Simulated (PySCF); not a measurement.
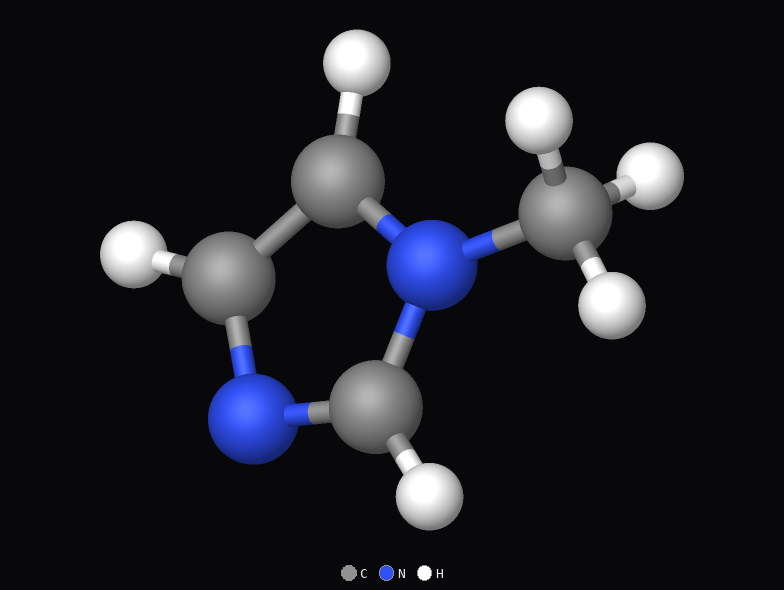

Source: calculation with PySCF.

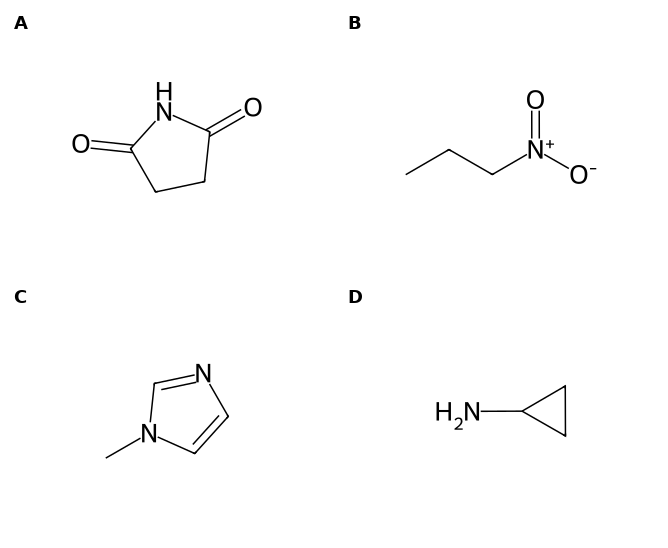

### The first picture shows one of the molecules drawn in the second. Which?

C, `Cn1ccnc1`.

Cost: 4 timed runs behind this (inputs of 11 to 13 atoms) took 43 s to 5 min of wall time each, on one thread of various Arm Neoverse and Intel Xeon processors. The hosts were shared with other jobs, which can slow a run.
